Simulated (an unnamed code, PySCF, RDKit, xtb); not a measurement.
# SiI2Cl2: which of the isomers drawn lies lowest?

A sample of isomers of SiI2Cl2 is drawn. Aim: find which of them has the lowest free energy at 298.15 K, then its properties. The sample is small against all isomers, and the most stable one of this formula need not be in it. One structure proposed beforehand is put among the starts (marked given), to see whether the search confirms or beats it.

The funnel: GFN2-xTB relaxations, single points with a density functional, relaxations at PBE0-D4/def2-SVP, harmonic vibrations, and a last energy at a higher level. All values are calculated.

## (1) Possible bonding patterns

Isomers were drawn by moving bonds and hydrogen atoms under normal valences; this is a sample, not all of them. O–O, O–halogen and N–halogen bonds and N–N–N chains are not drawn. That gives 1 candidate.

```csv
label,SMILES,spin
c801,Cl[Si](Cl)(I)I,singlet
```

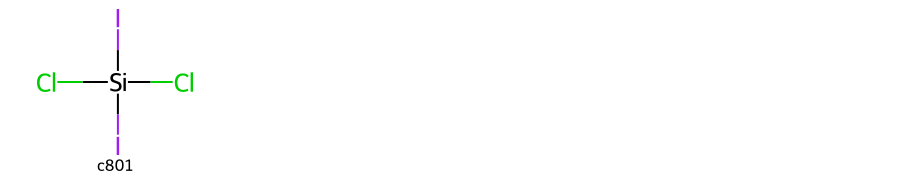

Structural formulas of the candidates.

Candidates are built by distance geometry, with a force field where one applies, in up to four conformers (letters a to d).

## (2) Search with GFN2-xTB

All 2 starts are relaxed the same way. One of them, c801a (given structure), in full:

start.xyz reads:

```xyz
5
c801a
Cl     0.144800    -0.481000     2.043400
Cl     1.467200    -1.193700    -0.823800
I     -2.068700    -0.658600    -0.884600
I      0.478800     2.308100    -0.402000
Si     0.027800    -0.048400     0.025500
```

Started as:

```sh
$ xtb start.xyz --gfn 2 --opt
```

Output, cut to the lines that bear on the results:

```text
* xtb version 6.7.1
[...]
          :  # basis functions                  50          :
[...]
          :  # electrons                        32          :
[...]
          :  Hamiltonian                  GFN2-xTB          :
[...]
          :  net charge                          0          :
          :  unpaired electrons                  0          :
[...]
   *** convergence criteria satisfied after 18 iterations ***
[...]
   *** GEOMETRY OPTIMIZATION CONVERGED AFTER 12 ITERATIONS ***
[...]
   *** convergence criteria satisfied after 3 iterations ***
[...]
         ::                     SUMMARY                     ::
         :::::::::::::::::::::::::::::::::::::::::::::::::::::
         :: total energy             -18.617696581163 Eh    ::
         :: gradient norm              0.000052596660 Eh/a0 ::
         :: HOMO-LUMO gap              5.278970996255 eV    ::
         ::.................................................::
         :: SCC energy               -18.650689086546 Eh    ::
         :: -> isotropic ES            0.029139432558 Eh    ::
         :: -> anisotropic ES         -0.008485926925 Eh    ::
         :: -> anisotropic XC         -0.023391709694 Eh    ::
         :: -> dispersion             -0.008539270293 Eh    ::
         :: repulsion energy           0.032992505383 Eh    ::
         :: add. restraining           0.000000000000 Eh    ::
         :: total charge               0.000000000000 e     ::
         :::::::::::::::::::::::::::::::::::::::::::::::::::::
[...]
        16        2.0000           -0.4463923             -12.1470 (HOMO)
        17                         -0.2523937              -6.8680 (LUMO)
[...]
     #   Z          covCN         q      C6AA      α(0)
     1  17 Cl       0.848    -0.186   104.951    15.672
     2  17 Cl       0.848    -0.186   104.950    15.672
     3  53 I        1.011    -0.091   378.634    33.590
     4  53 I        1.011    -0.091   378.637    33.591
     5  14 Si       3.337     0.555   112.546    21.260
[...]
     #   Z sym  total        # sym  WBO       # sym  WBO       # sym  WBO
 ---------------------------------------------------------------------------
     1  17 Cl   1.274 --     5 Si   1.102
     2  17 Cl   1.274 --     5 Si   1.102
     3  53 I    1.219 --     5 Si   1.041
     4  53 I    1.219 --     5 Si   1.041
     5  14 Si   4.288 --     2 Cl   1.102     1 Cl   1.102     3 I    1.041
                             4 I    1.041
 ---------------------------------------------------------------------------
[...]
molecular dipole:
                 x           y           z       tot (Debye)
 q only:       -0.181       0.181      -0.136
   full:        1.361      -1.363       1.016       5.536
molecular quadrupole (traceless):
[...]
          | TOTAL ENERGY              -18.617696581163 Eh   |
          | GRADIENT NORM               0.000052596660 Eh/α |
          | HOMO-LUMO GAP               5.278970996255 eV   |
           -------------------------------------------------
[...]
```

## (3) The minima found

2 of the 2 relaxations converged; 1 ended on a minimum already found. 1 distinct structure remains:

```csv
label,start,SMILES after,spin,energy (kcal/mol)
c801a,given,Cl[Si](Cl)(I)I,singlet,0.0
```

## (4) Screening with a density functional

A choice of the minima (the low ones first, few conformers of a pattern, up to a cap) and the lowest that fell apart get a single point at r2SCAN-D4/def2-SVP on the tight-binding geometry, and one at HF/STO-3G for comparison. The lowest singlets are also tried as triplets at the same geometry (label ending in t). The first, c801a:

input.yaml reads:

```yaml
crystal:
  periodic: [false, false, false]
  atoms:
    - {symbol: Cl, position_ang: [0.100317, -0.433773, 2.034217]}
    - {symbol: Cl, position_ang: [1.510060, -1.187337, -0.863263]}
    - {symbol: I, position_ang: [-2.113356, -0.641907, -0.878667]}
    - {symbol: I, position_ang: [0.456766, 2.290446, -0.389740]}
    - {symbol: Si, position_ang: [0.096113, -0.101030, 0.055953]}
basis:
  gaussian: {orbitals: def2-SVP}
hamiltonian: {xc: {name: r2SCAN}, dispersion: d4}
scf: {lower_state_search: "off"}
output: {orbitals: {seedname: orbitals}}
```

Started as:

```sh
$ dft run input.yaml --threads 2 --pin off --max-ram 5220MiB --events-out events.jsonl --progress --plain --runs-dir runs
```

Output, cut to the lines that bear on the results:

```text
Warning: RAYON_NUM_THREADS=2 ignored (pool sized by the plan → 2); use --threads N
Functional definition: r2SCAN
  name "r2SCAN"
[...]
1218 factors; their error is unknown
[...]
mean field -49123.18108470 eV, -1805.2436079745 hartree, gradient 2.3e-6 eV, S^2 0.000000; 0 other end points of the search recorded, 0 dependent functions left out
reference -49123.18109221 eV, -1805.2436082508 hartree; 49, 49 occupied and 57, 57 virtual orbitals, 1218 factors
Total energy: -49123.25167887 eV, -1805.2462022627 hartree
Checks for a lower state left out: stability, starts, cluster_reference, orbital_swaps, neighbouring_geometries, increment
```

Run time: 1.6 s. Hardware: 2 threads of Intel Xeon Platinum 8488C (Sapphire Rapids), shared host.

Relative energies in kcal/mol, each column from its lowest structure that stays in one piece:

```csv
label,SMILES,spin,GFN2-xTB,HF/STO-3G,r2SCAN-D4/def2-SVP
c801a,Cl[Si](Cl)(I)I,singlet,0.0,0.0,0.0
c801at,Cl[Si](Cl)(I)I,triplet,–,–,95.6
```

## (5) Third filter: density-functional geometries

2 candidates are relaxed at PBE0-D4/def2-SVP (chosen among the lowest in one piece, with other spins of them). The first, c801a:

input.yaml, as its differences from that of step 4:

```diff
@@ -9,5 +9,10 @@
 basis:
-  gaussian: {orbitals: def2-SVP}
-hamiltonian: {xc: {name: r2SCAN}, dispersion: d4}
-scf: {lower_state_search: "off"}
-output: {orbitals: {seedname: orbitals}}
+  gaussian:
+    orbitals: def2-SVP
+hamiltonian:
+  xc: {name: PBE0}
+  dispersion: d4
+scf:
+  lower_state_search: "off"
+relax:
+  f_tol: 0.003
```

Started as:

```sh
$ dft run input.yaml --threads 2 --pin off --max-ram 5220MiB --events-out events.jsonl --progress --plain --runs-dir runs
```

Output, cut to the lines that bear on the results:

```text
Warning: RAYON_NUM_THREADS=2 ignored (pool sized by the plan → 2); use --threads N
[...]
Functional definition: PBE0
  name "PBE0"
[...]
1263 factors; integrals over basis functions are off by at most 3.1e-4 eV
[...]
mean field -49108.27401927 eV, -1804.6957834246 hartree, gradient 8.6e-7 eV, S^2 0.000000; 0 other end points of the search recorded, 0 dependent functions left out
[...]
reference -49108.27404186 eV, -1804.6957842548 hartree; 49, 49 occupied and 57, 57 virtual orbitals, 1263 factors
relax step   1: F+E_penalty+E_count = -49108.57010446 eV  Δ(F+E_penalty+E_count) = +0.000e0 eV  max|allowed force component| = 1.005e0 eV/Å  Δτ_max = 0.0000 Å  (14 SCF iters, accepted)
[...]
relax step   4: F+E_penalty+E_count = -49108.62997392 eV  Δ(F+E_penalty+E_count) = -3.523e-4 eV  max|allowed force component| = 4.201e-3 eV/Å  Δτ_max = 0.0068 Å  (14 SCF iters, accepted)
[...]
relax step   5: F+E_penalty+E_count = -49108.62997594 eV  Δ(F+E_penalty+E_count) = -2.023e-6 eV  max|allowed force component| = 4.874e-4 eV/Å  Δτ_max = 0.0005 Å  (12 SCF iters, accepted)
Total energy: -49108.62999845 eV, -1804.7088654181 hartree
Atom 0 at     0.097499    -0.432283     2.037641 Å, force    -0.000047     0.000064    -0.000135 eV/Å
Atom 1 at     1.511296    -1.187447    -0.867751 Å, force    -0.000119     0.000101     0.000011 eV/Å
Atom 2 at    -2.112269    -0.687081    -0.866251 Å, force    -0.000409    -0.000123    -0.000167 eV/Å
Atom 3 at     0.499123     2.292241    -0.369900 Å, force     0.000088     0.000444    -0.000072 eV/Å
Atom 4 at     0.054251    -0.059032     0.024760 Å, force     0.000487    -0.000485     0.000363 eV/Å
Dipole moment:    -0.072758     0.072824    -0.054333 e Å
Checks for a lower state left out: stability, starts, cluster_reference, orbital_swaps, neighbouring_geometries, increment
```

Wall time 12 s (2 threads of Intel Xeon Platinum 8488C (Sapphire Rapids), shared host).

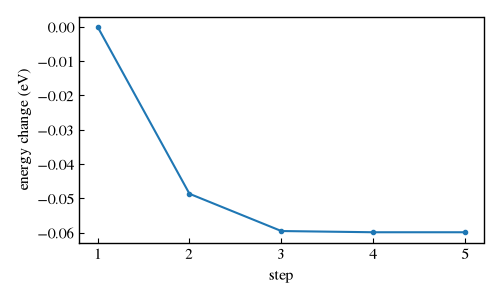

Energy along the run, all evaluated steps.

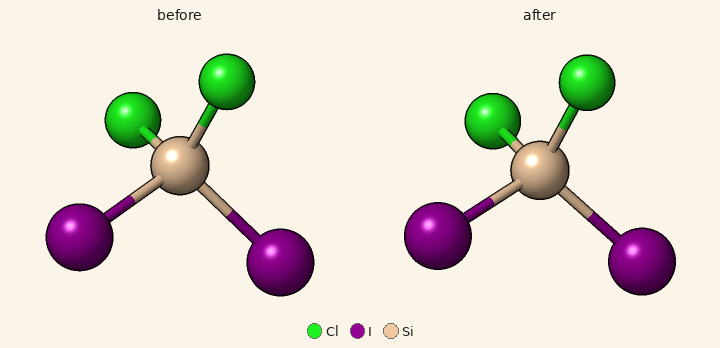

Before and after, at one scale.

After the run. Bond lengths: Cl1–Si5 2.048 Å, Cl2–Si5 2.048 Å, I3–Si5 2.425 Å, I4–Si5 2.425 Å. Angles: Cl1–Si5–Cl2 108.2°, Cl1–Si5–I3 109.4°, Cl1–Si5–I4 109.4°, Cl2–Si5–I3 109.4°, Cl2–Si5–I4 109.4°, I3–Si5–I4 110.8°.

## (6) Ranking at PBE0-D4/def2-SVP

```csv
label,spin,r2SCAN-D4/def2-SVP (kcal/mol),"PBE0-D4/def2-SVP, relaxed (kcal/mol)",time,note
c801a,singlet,0.0,0.0,12 s,
c801at,triplet,95.6,64.1,2.8 min,rearranged to Cl[Si](Cl)I.[I]
```

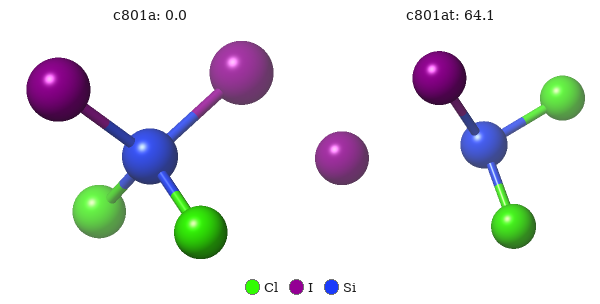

The relaxed structures, with energies at PBE0-D4/def2-SVP in kcal/mol.

## (7) Harmonic analysis of the finalists

The lowest few in one piece go on as finalists. Harmonic vibrations at PBE0-D4/def2-SVP test each finalist and give the zero-point energy and the thermal terms. The first, c801a:

input.yaml reads:

```yaml
crystal:
  periodic: [false, false, false]
  atoms:
    - {symbol: Cl, position_ang: [0.097499, -0.432283, 2.037641]}
    - {symbol: Cl, position_ang: [1.511296, -1.187447, -0.867751]}
    - {symbol: I, position_ang: [-2.112269, -0.687081, -0.866251]}
    - {symbol: I, position_ang: [0.499123, 2.292241, -0.369900]}
    - {symbol: Si, position_ang: [0.054251, -0.059032, 0.024760]}
basis:
  gaussian:
    orbitals: def2-SVP
hamiltonian:
  xc: {name: PBE0}
  dispersion: d4
scf:
  lower_state_search: "off"
phonons: {}
```

Started as:

```sh
$ dft run input.yaml --threads 2 --pin off --max-ram 5220MiB --events-out events.jsonl --progress --plain --runs-dir runs
```

Output, cut to the lines that bear on the results:

```text
Warning: RAYON_NUM_THREADS=2 ignored (pool sized by the plan → 2); use --threads N
Functional definition: PBE0
  name "PBE0"
[...]
1263 factors; integrals over basis functions are off by at most 2.7e-4 eV
[...]
mean field -49108.33469956 eV, -1804.6980133841 hartree, gradient 7.1e-6 eV, S^2 0.000000; 0 other end points of the search recorded, 0 dependent functions left out
[...]
reference -49108.33472207 eV, -1804.6980142114 hartree; 49, 49 occupied and 57, 57 virtual orbitals, 1263 factors
[...]
1263 factors; integrals over basis functions are off by at most 2.7e-4 eV
mean field -49108.33470840 eV, -1804.6980137089 hartree, gradient 9.6e-7 eV, S^2 0.000000; 0 other end points of the search recorded, 0 dependent functions left out
[...]
reference -49108.33473091 eV, -1804.6980145362 hartree; 49, 49 occupied and 57, 57 virtual orbitals, 1263 factors
[...]
mean field -49108.33462940 eV, -1804.6980108058 hartree, gradient 1.7e-6 eV, S^2 0.000000; 0 other end points of the search recorded, 0 dependent functions left out
[...]
reference -49108.33465191 eV, -1804.6980116331 hartree; 49, 49 occupied and 57, 57 virtual orbitals, 1263 factors
Total energy: -49108.62999847 eV, -1804.7088654188 hartree
Atom 0 at     0.097499    -0.432283     2.037641 Å, force    -0.000047     0.000064    -0.000135 eV/Å
Atom 1 at     1.511296    -1.187447    -0.867751 Å, force    -0.000118     0.000102     0.000011 eV/Å
Atom 2 at    -2.112269    -0.687081    -0.866251 Å, force    -0.000409    -0.000123    -0.000167 eV/Å
Atom 3 at     0.499123     2.292241    -0.369900 Å, force     0.000088     0.000445    -0.000073 eV/Å
Atom 4 at     0.054251    -0.059032     0.024760 Å, force     0.000487    -0.000488     0.000364 eV/Å
Dipole moment:    -0.072758     0.072824    -0.054333 e Å
Vibrations: 79.94 105.67 146.06 155.13 157.46 278.31 443.78 561.87 613.75 cm⁻¹, zero-point energy 0.157583 eV
Checks for a lower state left out: stability, starts, cluster_reference, orbital_swaps, neighbouring_geometries, increment
```

It took 25 s on 2 threads of Intel Xeon Platinum 8488C (Sapphire Rapids), shared host.

## (8) Zero-point energy and free-energy terms

At 298.15 K and 1 atm, ideal gas, rigid rotor and harmonic oscillator:

```csv
label,SMILES,spin,point group,lowest mode (cm⁻¹),zero-point (kcal/mol),G − E (kcal/mol)
c801a,Cl[Si](Cl)(I)I,singlet,C2v,80,3.6,-18.8
c801at,Cl[Si](Cl)I.[I],triplet,C1,33,2.9,-22.5
```

Chiral structures get −RT ln 2 for their mirror image.

## (9) Last filter: a higher level

Single points at CCSD(T)/def2-SVP + MP2/def2-TZVPP - MP2/def2-SVP on the refined geometries decide the order.

c801a, CCSD(T)/def2-SVP:

input.yaml, as its differences from that of step 7:

```diff
@@ -11,7 +11,4 @@
     orbitals: def2-SVP
-hamiltonian:
-  xc: {name: PBE0}
-  dispersion: d4
-scf:
-  lower_state_search: "off"
-phonons: {}
+correlation:
+  method: ccsd_t
+  frozen_orbitals: {I: 4, Cl: 5, Si: 5}
```

Started as:

```sh
$ dft run input.yaml --threads 2 --pin off --max-ram 5220MiB --events-out events.jsonl --progress --plain --runs-dir runs
```

Output, cut to the lines that bear on the results:

```text
Warning: RAYON_NUM_THREADS=2 ignored (pool sized by the plan → 2); use --threads N
Functional definition: HF
  name "HF"
[...]
1152 factors; integrals over basis functions are off by at most 7.2e-4 eV
[...]
mean field -49008.56489904 eV, -1801.0315408412 hartree, gradient 3.2e-6 eV, S^2 0.000000; 0 other end points of the search recorded, 0 dependent functions left out
23 core orbitals not correlated: weight in the atoms' cores, before any rotation towards them, 1.000 or more for the frozen orbitals, at most 0.000 for the correlated occupied ones
reference -49008.56489904 eV, -1801.0315408412 hartree; 26, 26 occupied and 57, 57 virtual orbitals, 1152 factors
second order -16.06535271 eV of doubles, -0.00000000 eV of singles
cycle   1  -16.67119416 eV  change   -6.1e-1 eV  update   8.9e-2
[...]
cycle   8  -17.04282424 eV  change   -2.9e-5 eV  update   2.1e-5
perturbative correction -0.44337751 eV, -0.0162938229 hartree
Total energy: -49026.05110079 eV, -1801.6741469030 hartree
```

Run time: 5.4 s. Hardware: 2 threads of Intel Xeon Platinum 8488C (Sapphire Rapids), shared host.

## (10) c801a at MP2/def2-TZVPP

input.yaml, as its differences from that of step 9:

```diff
@@ -10,5 +10,5 @@
   gaussian:
-    orbitals: def2-SVP
+    orbitals: def2-TZVPP
 correlation:
-  method: ccsd_t
+  method: mp2
   frozen_orbitals: {I: 4, Cl: 5, Si: 5}
```

Started as:

```sh
$ dft run input.yaml --threads 2 --pin off --max-ram 5220MiB --events-out events.jsonl --progress --plain --runs-dir runs
```

Output:

```text
Warning: RAYON_NUM_THREADS=2 ignored (pool sized by the plan → 2); use --threads N
Functional definition: HF
  name "HF"
  exchange = exact_x
  correlation = 0
1709 factors; integrals over basis functions are off by at most 6.8e-4 eV
mean field evaluation 1: about -49018.6869 eV, gradient 2.3e1 eV
mean field evaluation 2: about -49018.9043 eV, gradient 2.4e1 eV
mean field evaluation 4: about -49020.6508 eV, gradient 3.0e0 eV
mean field evaluation 8: about -49020.6990 eV, gradient 6.8e-2 eV
mean field -49020.69904313 eV, -1801.4774624118 hartree, gradient 1.8e-6 eV, S^2 0.000000; 0 other end points of the search recorded, 0 dependent functions left out
23 core orbitals not correlated: weight in the atoms' cores, before any rotation towards them, 1.000 or more for the frozen orbitals, at most 0.000 for the correlated occupied ones
reference -49020.69904313 eV, -1801.4774624118 hartree; 26, 26 occupied and 177, 177 virtual orbitals, 1709 factors
second order -40.34575805 eV of doubles, -0.00000000 eV of singles
Total energy: -49061.04480118 eV, -1802.9601416726 hartree
```

It took 6.9 s on 2 threads of Intel Xeon Platinum 8488C (Sapphire Rapids), shared host; peak memory 0.71 GiB.

## (11) c801at at CCSD(T)/def2-SVP

input.yaml reads:

```yaml
crystal:
  periodic: [false, false, false]
  atoms:
    - symbol: Cl
      position_ang: [0.131906, -0.545663, 2.049897]
    - symbol: Cl
      position_ang: [2.170515, -1.127265, -0.526808]
    - symbol: I
      position_ang: [-2.627591, 0.160160, -0.853688]
    - symbol: I
      position_ang: [0.120544, 1.946351, -0.700067]
    - symbol: Si
      position_ang: [0.254525, -0.507183, -0.010835]
basis:
  gaussian:
    orbitals: def2-SVP
total_charge: 0
magnetization:
  spin_polarized: true
  initial_magnetization: 2
correlation:
  method: ccsd_t
  frozen_orbitals: {I: 4, Cl: 5, Si: 5}
scf:
  omitted_lower_state_checks: [cluster_reference]
```

Started as:

```sh
$ dft run input.yaml --threads 2 --pin off --max-ram 5220MiB --events-out events.jsonl --progress --plain --runs-dir runs
```

Output, cut to the lines that bear on the results:

```text
Warning: RAYON_NUM_THREADS=2 ignored (pool sized by the plan → 2); use --threads N
Functional definition: HF
  name "HF"
[...]
1157 factors; integrals over basis functions are off by at most 1.1e-3 eV
[...]
mean field -49005.88161722 eV, -1800.9329320531 hartree, gradient 5.7e-6 eV, S^2 2.018511; 4 other end points of the search recorded, 0 dependent functions left out
23 core orbitals not correlated: weight in the atoms' cores, before any rotation towards them, 1.000 or more for the frozen orbitals, at most 0.000 for the correlated occupied ones
reference -49005.88161722 eV, -1800.9329320531 hartree; 27, 25 occupied and 56, 58 virtual orbitals, 1157 factors
second order -15.51576269 eV of doubles, -0.00000000 eV of singles
cycle   1  -16.25187174 eV  change   -7.4e-1 eV  update   9.9e-2
[...]
cycle  14  -16.69018370 eV  change    3.1e-5 eV  update   2.3e-5
perturbative correction -0.44753517 eV, -0.0164466143 hartree
Total energy: -49023.01933609 eV, -1801.5627316055 hartree
Checks for a lower state left out: cluster_reference
```

Wall time 42 s (2 threads of Intel Xeon Platinum 8488C (Sapphire Rapids), shared host); peak memory 1.1 GiB.

## (12) Putting it together

Energies in kcal/mol from c801a; G adds the thermal terms to the CCSD(T)/def2-SVP + MP2/def2-TZVPP - MP2/def2-SVP energy.

```csv
label,SMILES,spin,PBE0-D4/def2-SVP,HF/def2-SVP,MP2/def2-SVP,CCSD(T)/def2-SVP + MP2/def2-TZVPP - MP2/def2-SVP,G,share at equilibrium,T1
c801a,Cl[Si](Cl)(I)I,singlet,0.0,0.0,0.0,0.0,0.0,100.0 %,0.008
c801at,Cl[Si](Cl)I.[I],triplet,64.1,61.9,74.6,73.6,69.9,< 0.1 %,0.016
```

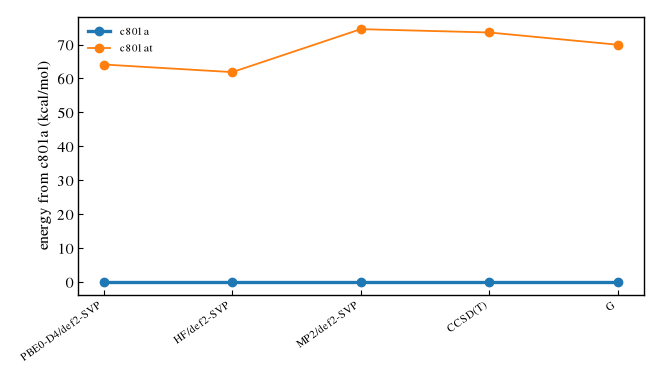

The finalists at each level, measured from c801a.

Lowest found: c801a, `Cl[Si](Cl)(I)I`, a singlet of point group C2v. Bond lengths: Cl1–Si5 2.048 Å, Cl2–Si5 2.048 Å, I3–Si5 2.425 Å, I4–Si5 2.425 Å. Angles: Cl1–Si5–Cl2 108.2°, Cl1–Si5–I3 109.4°, Cl1–Si5–I4 109.4°, Cl2–Si5–I3 109.4°, Cl2–Si5–I4 109.4°, I3–Si5–I4 110.8°.

```xyz
5

Cl    0.0975   -0.4323    2.0376
Cl    1.5113   -1.1874   -0.8678
I    -2.1123   -0.6871   -0.8663
I     0.4991    2.2922   -0.3699
Si    0.0543   -0.0590    0.0248
```

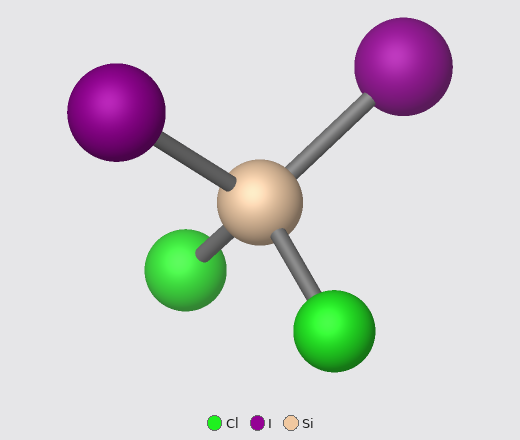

The lowest structure found, seen from a chosen angle (chlorine green, iodine purple, silicon light orange).

## (13) Density, orbitals and dipole (PBE0/def2-TZVPD)

input.yaml reads:

```yaml
basis:
  gaussian:
    orbitals: def2-TZVPD
crystal:
  periodic: [false, false, false]
  atoms:
    - {symbol: Cl, position_ang: [0.097499, -0.432283, 2.037641]}
    - {symbol: Cl, position_ang: [1.511296, -1.187447, -0.867751]}
    - {symbol: I, position_ang: [-2.112269, -0.687081, -0.866251]}
    - {symbol: I, position_ang: [0.499123, 2.292241, -0.369900]}
    - {symbol: Si, position_ang: [0.054251, -0.059032, 0.024760]}
total_charge: 0
hamiltonian:
  xc: {name: PBE0}
output:
  forces: true
  orbitals: {seedname: orbitals}
```

Started as:

```sh
$ dft run input.yaml --threads 2 --pin off --max-ram 5220MiB --events-out events.jsonl --progress --plain --runs-dir runs
```

Output, cut to the lines that bear on the results:

```text
Warning: RAYON_NUM_THREADS=2 ignored (pool sized by the plan → 2); use --threads N
Functional definition: PBE0
  name "PBE0"
[...]
1830 factors; their error is unknown
[...]
mean field -49120.48807612 eV, -1805.1446417348 hartree, gradient 6.3e-5 eV, S^2 0.000000; 0 other end points of the search recorded, 0 dependent functions left out
[...]
reference -49120.48812243 eV, -1805.1446434367 hartree; 49, 49 occupied and 204, 204 virtual orbitals, 1830 factors
Total energy: -49120.48812243 eV, -1805.1446434367 hartree
Atom 0 at     0.097499    -0.432283     2.037641 Å, force    -0.002011     0.044406    -0.255962 eV/Å
Atom 1 at     1.511296    -1.187447    -0.867751 Å, force    -0.183652     0.141427     0.117315 eV/Å
Atom 2 at    -2.112269    -0.687081    -0.866251 Å, force     0.095580     0.020266     0.041243 eV/Å
Atom 3 at     0.499123     2.292241    -0.369900 Å, force    -0.012677    -0.103245     0.020666 eV/Å
Atom 4 at     0.054251    -0.059032     0.024760 Å, force     0.102760    -0.102854     0.076738 eV/Å
Dipole moment:    -0.079180     0.079253    -0.059129 e Å
```

It took 12 s on 2 threads of Intel Xeon Platinum 8488C (Sapphire Rapids), shared host; peak memory 1.1 GiB.

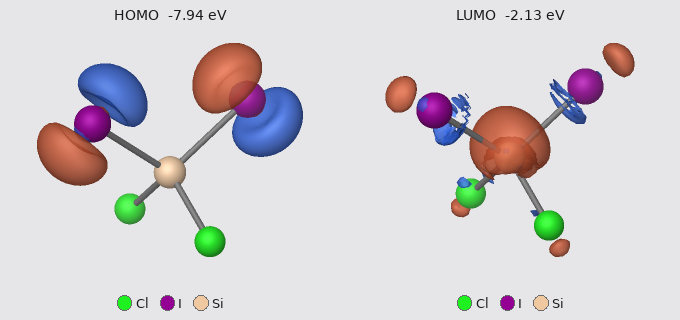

Frontier orbitals of this run, surfaces at ±0.2 Å^-3/2.

[end of part 1 of 2]
